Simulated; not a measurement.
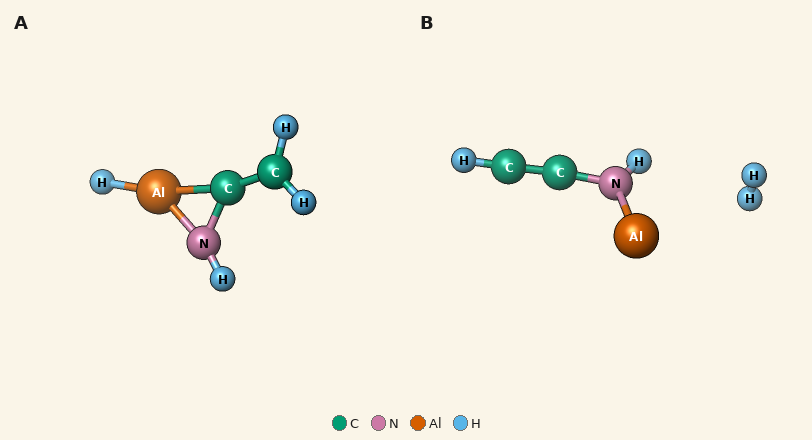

2 stationary structures of one formula. Geometries: PBE0-D4/def2-TZVP. Electronic energies: RHF-CCSD(T) (frozen core)/def2-TZVPP, without zero-point energy. No frequency run is at hand to confirm each as a minimum. Each is one conformer, not always the lowest.

### Which is lowest in energy, and by how much?

A is lowest (Cs); B lies 16.6 kcal/mol above it (Cs).

Give E(B) − E(A) in kcal/mol at these levels too: PBE-D4/def2-TZVPP; PBE0-D4/def2-TZVPP; r2SCAN-D4/def2-TZVPP; ωB97M-V/def2-TZVPP; RHF-CCSD(T) (frozen core)/def2-TZVPP; B3LYP-D4/def2-TZVPP; PBE0-D4/def2-TZVP.

```csv
level,E(B) − E(A) (kcal/mol)
PBE-D4/def2-TZVPP,+20.1
PBE0-D4/def2-TZVPP,+21.8
r2SCAN-D4/def2-TZVPP,+24.4
ωB97M-V/def2-TZVPP,+17.4
RHF-CCSD(T) (frozen core)/def2-TZVPP,+16.6
B3LYP-D4/def2-TZVPP,+15.3
PBE0-D4/def2-TZVP,+21.8
```

Timing: 14 timed runs behind this (inputs of 8 atoms) took 2.3 s to 4.8 min of wall time each (median 4.6 s), on 2 threads of Intel Xeon Platinum 8259CL. The hosts were shared, and the program was a development build.
